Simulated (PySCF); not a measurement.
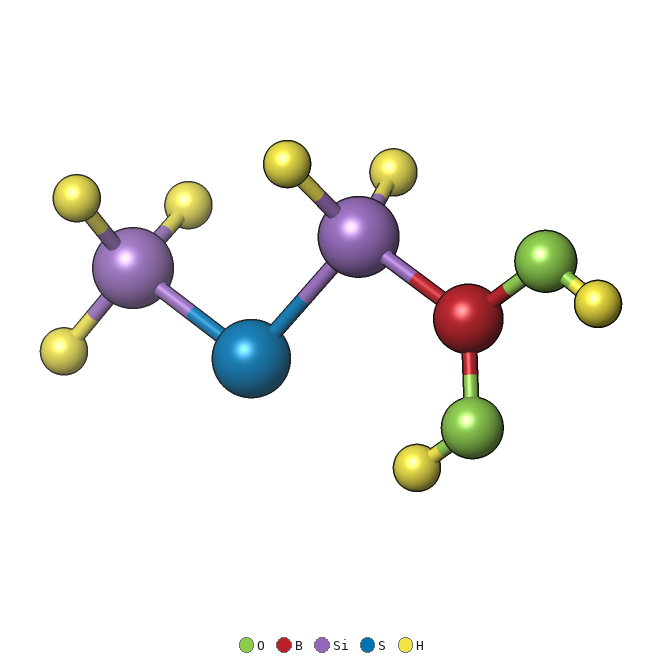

The geometry was computed by an optimisation with GFN2-xTB. No frequency run is at hand to confirm it as a minimum. Properties computed with PBE0/def2-SVPD, gas phase (PySCF 2.14.0). Excitations: vertical, linear response.

Computed properties:

The species is BH₇O₂SSi₂ (`OB(O)[SiH2]S[SiH3]`).
- dipole moment: 0.32 D
- HOMO energy (Kohn–Sham orbital): −7.20 eV
- LUMO energy (Kohn–Sham orbital): −0.60 eV
- HOMO–LUMO gap: 6.59 eV
- mean static polarisability: 99.1 bohr³
- lowest vertical singlet excitation: 5.49 eV
- its oscillator strength: 0.011
- brightest of the 8 lowest singlets: 6.87 eV
- its oscillator strength: 0.04

The geometry is semi-empirical. Around B, Si such bond lengths and angles can be off by a tenth of an ångström or more and by several degrees, and values that hang on the shape move with them.

Run time: the TDDFT PBE0/def2-SVPD run behind this (13 atoms in its input) took 20 s of wall time on one thread (processor not recorded).
